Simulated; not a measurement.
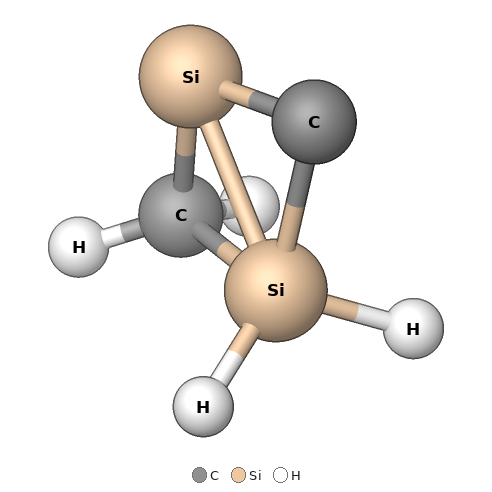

The geometry was computed by an optimisation with PBE0-D4/def2-TZVP. No frequency run is at hand to confirm it as a minimum. Level of theory: RKS B3LYP-D4/def2-TZVPP.

Give the dispersion correction at this level.

Answer. −34.8 kJ/mol.

The B3LYP-D4/def2-TZVPP run behind this (8 atoms in its input) needed 3.4 s of wall time on 2 threads of Arm Neoverse V1. The host was shared with other jobs. The program was a development build.
